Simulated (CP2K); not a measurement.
# Piperidine: N 1s absorption

Piperidine (C₅H₁₁N) as a free molecule: its N 1s excitations, computed by linear-response time-dependent DFT in CP2K (PBE with 45 % exact exchange, aug-cc-pVDZ basis) at a relaxed geometry; the core level is corrected by the GW2X method. Each line is drawn as a Gaussian of 0.4 eV full width. The dashed line marks the ionisation threshold.

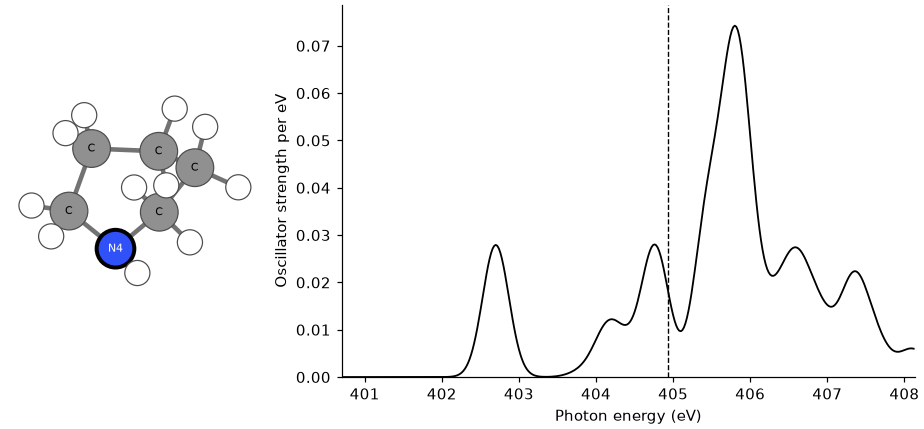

The first maximum lies at 402.7 eV, 2.2 eV below the threshold at 404.9 eV. Vibrations are left out, and the scale can be off by about 1 eV. Above the threshold the continuum is cut into single lines by the finite basis, so their positions mean little.

Run time: 47 s on 2 threads of Intel Xeon 6975P-C (Granite Rapids), shared host (CP2K, core-level spectrum, PBEh(45%), all-electron, C5H11N, 17 atoms, basis aug-cc-pVDZ).
